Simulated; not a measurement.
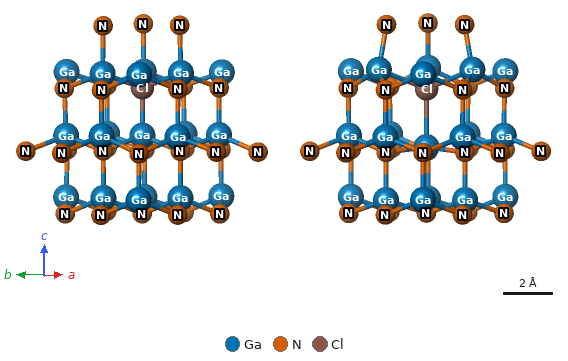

Two geometries of a defect cell of composition Ga₄₈N₄₇Cl, drawn at one scale. One is the start of a relaxation, the other its converged end. The picture is a ball-and-stick view of the atoms within 5.0 Å of the atom that moves most (axes of the cell of the calculation (origin shifted)), seen from a free direction.

Computed with DFT, PBEsol, PAW, plane waves. Set-up: plane-wave cutoff 420 eV; k-point mesh 1 × 1 × 1; mesh shifted by (0.25, 0.25, 0.25); no spin polarisation; atoms relaxed in a fixed cell; force threshold 0.03 eV/Å; at most 80 steps.

### Which of the two is the end point?

The right one is the relaxed one. Over 5 accepted moves (6 points after the start) the energy falls by 7.556 eV per cell of the calculation. Largest force component: 9.2 eV/Å at the start, 0.011 eV/Å at the end. 1 step only repeated the SCF at the same geometry. The largest move is that of a Ga atom, 0.48 Å along −c. By element the largest moves are Ga 0.48 Å, N 0.09 Å, Cl 0.05 Å. The cell doesn't change. Near-neighbour distances that change, for instance: Cl–Ga 1.902 → 2.369 Å, Cl–Ga 1.972 → 2.402 Å, Cl–Ga 1.949 → 2.368 Å, Cl–Ga 1.982 → 2.379 Å. Among the angles between lasting bonds that change: N–Ga–Cl 110.5° → 96.8°, N–Ga–Cl 109.6° → 95.8°, N–Ga–Cl 111.5° → 98.4°.

The PBEsol relaxation behind this (96 atoms in its input) took 36 s (wall time) on one NVIDIA H100 GPU, with 4 threads of AMD EPYC 7R13. Launch command: `dft run in.yaml --threads 4 --pin off --max-ram 42750MiB --runs-dir r --events-out ev --progress --plain --backend cuda --devices 0, --max-vram 37GiB`. The host was shared, and the program was a development build.
